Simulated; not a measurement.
# Ionisation potential and electron affinity of SnSO (1T monolayer (Janus)), part 2 of 2

Aim: where the band edges of SnSO (1T monolayer (Janus)) lie below the vacuum, level by level.

Density functionals and G0W0, plane waves, PAW, Coulomb interaction cut off across the vacuum. Known limits of the many-body steps: not at the basis limit; coarse mesh for a sheet; no spin-orbit coupling.

So far. Step 3 (HSE06, 6×6×1 mesh): The gap stands +0.88 eV against PBE. Step 4 (PBE0, 6×6×1 mesh): The gap stands +1.58 eV against PBE.

### 5. G0W0@PBE, 106 bands, 6×6×1 mesh

Now the one-shot GW correction: screening in the RPA, then the self-energy of the levels asked for. This step takes PAW set soft_1 files.

This step: G0W0 on PBE, plane waves, PAW; PAW set soft_1.

File input.yaml:

```yaml
crystal:
  lattice:
    - [3.4627542036, 0.0, 0.0]
    - [-1.7313771018, 2.9988331074, 0.0]
    - [0.0, 0.0, 28.2]
  atoms:
    - { symbol: Sn, position: [0.0, 0.0, 0.5105366103] }
    - { symbol: O, position: [0.3333333333, 0.6666666667, 0.5439475184] }
    - { symbol: S, position: [0.6666666667, 0.3333333333, 0.4560524816] }
  periodic: [true, true, false]
kpoints:
  mp_grid: { grid: [6, 6, 1] }
hamiltonian:
  xc: pbe
  pseudopotentials: { kind: paw, paw: { folder: soft_1 } }
scf:
  occupations: { method: fixed }
gw:
  n_empty_bands: 93
  ecut_chi: 27.0
  qp_bands: [v2, c2]
  qp_kpoints: band_edges
  screening: { model: contour_deformation }
```

Started as:

```sh
$ dft run input.yaml --threads 4 --pin off --max-ram 17510MiB --backend cpu --events-out ev --progress --plain --runs-dir out
```

Numbers of over 12 decimals in the logs are rounded to 6 here.

Log:

```text
[...]
Crystal: 3 atoms, lattice volume = 292.835 Å³
Basis set: ecut = 420 eV, 5741 PW (Γ)
Bands: 17, of which v1, the nominal top of the filled ones, is band 13 counted from 1 (12 counted from 0)
Symmetry: 6 space group operations
[...]
k-points: 7 of 36 (time reversal used)
[...]
3    15     -1.4572    -7.8751    -3.3312   -12.5366  0.7605    -0.2600    -0.1268  root ?
     6    12     -7.8066   -22.7927     4.3044   -17.9133  0.6843    -8.4346    -8.3817  root ?
     6    13     -7.3797   -19.9936     2.8866   -16.7550  0.7111    -7.7440    -7.7317  root
     6    14     -3.4369   -13.2659    -2.9481   -17.9420  0.7275    -1.7818    -1.7089  root
     6    15     -0.3364    -8.6525    -3.4903   -13.5906  0.7643     1.0248     1.1113  root
[key lines of the parts left out:]
SCF converged after 11 iterations
Free energy (F): -7493.581379 eV
Fermi energy:    -6.376692 eV
```

It took 18 s on 4 threads of Arm Neoverse V1, shared host; peak memory 0.88 GiB.

Numbers from this step:

* bands summed: 106
* plane waves in the screening matrix: 113
* G0W0 gap on the mesh: 2.265 eV
* k of the valence top: 0, 0, 0
* k of the conduction bottom: 0, 0, 0
* starting gap on the mesh: 0.8549 eV
* least direct G0W0 gap on the computed points: 2.265 eV

The gap on the mesh goes from 0.85 eV to 2.26 eV, a correction of +1.41 eV. The program marks an edge row as in doubt. Between the two edge states, bare exchange in place of the xc potential would open the gap by 6.01 eV, and correlation takes back 4.60 eV.

### 6. G0W0@PBE, 276 bands, 6×6×1 mesh

Bands and screening cutoff are moved together, since each hides the error of the other.

input.yaml, as its differences from that of step 5:

```diff
@@ -18,4 +18,4 @@
 gw:
-  n_empty_bands: 93
-  ecut_chi: 27.0
+  n_empty_bands: 263
+  ecut_chi: 54.0
   qp_bands: [v2, c2]
```

Log:

```text
[...]
Crystal: 3 atoms, lattice volume = 292.835 Å³
Basis set: ecut = 420 eV, 5741 PW (Γ)
Bands: 17, of which v1, the nominal top of the filled ones, is band 13 counted from 1 (12 counted from 0)
Symmetry: 6 space group operations
[...]
k-points: 7 of 36 (time reversal used)
[...]
3    15     -1.4572    -7.8751    -3.5482   -12.5366  0.7571    -0.5447    -0.3439  root ?
     6    12     -7.8066   -22.7927     4.3661   -17.9133  0.6753    -8.3556    -8.3200  root
     6    13     -7.3797   -19.9936     2.7626   -16.7550  0.7013    -7.8821    -7.8558  root
     6    14     -3.4369   -13.2659    -3.2197   -17.9420  0.7190    -2.0522    -1.9804  root
     6    15     -0.3364    -8.6525    -3.7063   -13.5906  0.7594     0.7485     0.8953  root ?
[key lines of the parts left out:]
SCF converged after 11 iterations
Free energy (F): -7493.581379 eV
Fermi energy:    -6.376692 eV
```

Wall time 76 s (4 threads); peak memory 2.1 GiB.

Numbers from this step:

```yaml
bands_summed: 276
plane_waves_in_the_screening_matrix: 261
g0w0_gap_on_the_mesh: 2.323 eV
k_of_the_valence_top: 0, 0, 0
k_of_the_conduction_bottom: 0, 0, 0
starting_gap_on_the_mesh: 0.8549 eV
least_direct_g0w0_gap_on_the_computed_points: 2.323 eV
```

Against the run with 6×6×1 mesh, 93 empty bands, screening to 27 eV, PAW set soft_1 files, the gap moves by +0.06 eV.

### 7. G0W0@PBE, 580 bands, 6×6×1 mesh

input.yaml, as its differences from that of step 6:

```diff
@@ -17,5 +17,6 @@
   occupations: { method: fixed }
+  convergence: { dr2_threshold: 1.0e-10 }
 gw:
-  n_empty_bands: 263
-  ecut_chi: 54.0
+  n_empty_bands: 567
+  ecut_chi: 90.0
   qp_bands: [v2, c2]
```

Log:

```text
[...]
Crystal: 3 atoms, lattice volume = 292.835 Å³
Basis set: ecut = 420 eV, 5741 PW (Γ)
Bands: 17, of which v1, the nominal top of the filled ones, is band 13 counted from 1 (12 counted from 0)
Symmetry: 6 space group operations
[...]
k-points: 7 of 36 (time reversal used)
[...]
2    12     -7.6090   -22.0945     3.7850   -17.6713  0.6832    -8.3159    -8.2472  root ?
[...]
6    12     -7.8067   -22.7927     4.2488   -17.9133  0.6728    -8.5049    -8.4373  root ?
     6    13     -7.3797   -19.9936     2.5956   -16.7550  0.6965    -8.0940    -8.0227  root ?
     6    14     -3.4369   -13.2659    -3.4326   -17.9420  0.7155    -2.3074    -2.1934  root ?
     6    15     -0.3364    -8.6525    -3.8360   -13.5906  0.7528     0.5553     0.7657  root ?
[key lines of the parts left out:]
SCF converged after 14 iterations
Free energy (F): -7493.581379 eV
Fermi energy:    -6.376686 eV
```

The job ended after 6.6 min (4 threads; peak memory 5.7 GiB; 26 min of CPU time).

Numbers from this step:

| Property | Result |
| --- | --- |
| bands summed | 580 |
| plane waves in the screening matrix | 589 |
| G0W0 gap on the mesh | 2.422 eV |
| k of the valence top | 0, 0, 0 |
| k of the conduction bottom | 0, 0, 0 |
| starting gap on the mesh | 0.8549 eV |
| least direct G0W0 gap on the computed points | 2.422 eV |

Against the run with 6×6×1 mesh, 263 empty bands, screening to 54 eV, PAW set soft_1 files, the gap moves by +0.10 eV.

### 8. Edges on one scale

Energies in eV below the vacuum level of the top face. Times are wall times on 4 threads of Arm Neoverse V1, shared host, good to a factor of about two.

```
              level   mesh  ionisation potential  electron affinity  difference     time
                PBE  6×6×1                  6.43               5.58        0.85    4.2 s
              HSE06  6×6×1                  7.04               5.31        1.73     58 s
               PBE0  6×6×1                  7.42               4.98        2.43     56 s
G0W0@PBE, 106 bands  6×6×1                  6.62               4.36        2.26     18 s
G0W0@PBE, 276 bands  6×6×1                  6.88               4.56        2.32     76 s
G0W0@PBE, 580 bands  6×6×1                  7.40               4.98        2.42  6.6 min
```

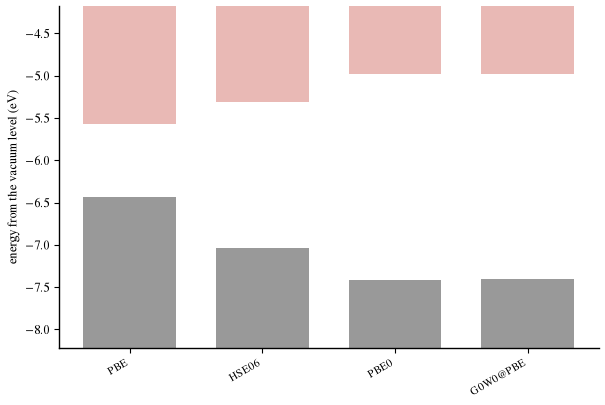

Valence (lower) and conduction (upper) bands against the vacuum level.

### 9. Results

```json
{
  "PBE": "IP 6.43 eV, EA 5.58 eV",
  "HSE06": "IP 7.04 eV, EA 5.31 eV",
  "PBE0": "IP 7.42 eV, EA 4.98 eV",
  "G0W0@PBE, 580 bands (short of the band limit)": "IP 7.40 eV, EA 4.98 eV",
  "estimated G0W0 limit": "IP 7.88 eV, EA 5.36 eV",
  "known limits": "not at the basis limit; coarse mesh for a sheet; no spin-orbit coupling"
}
```

What this shows: From 106 to 580 bands the ionisation potential grows by +0.78 eV while the gap changes by +0.16 eV. A line in one over the bands estimates limits of 7.88 eV and 5.36 eV; the pair below gives 7.04 eV for the first, so the estimate is still climbing and is likely low. Against PBE, G0W0 at that limit moves the valence edge by −1.44 eV and the conduction edge by +0.21 eV. The sheet has a dipole: the vacuum levels of its two faces differ (by 0.11 eV in one of the runs), so the bottom face's values shift. Absolute G0W0 levels, the valence edge above all, usually converge more slowly with bands than the gap, and all values hold for this one mesh. The mesh in the plane is coarse for a sheet; gap and any exciton binding can still move on denser ones. The many-body steps are scalar-relativistic: spin-orbit coupling is not in them. The program marks a band-edge row as in doubt, so the gap is less sure than its digits.

[Paths, hosts, dates, memory and timing lines, banners, echoed tables and standing remarks are left out of the program output.]

[Logs are printed without paths, hosts, clocks, repeated set-up lines and the standing remarks that a program may print on its own settings, such as how far it seeks lower states.]

[Runs of the session that timed out or met a known fault of the program may be left out.]

[Cells called generated may have been cut or substituted from an entry of the Crystallography Open Database or the Materials Project.]

[Hosts, paths, dates, database ids (printed as entryN), source tags and the programs' standing remarks are cut or masked in the printed files.]
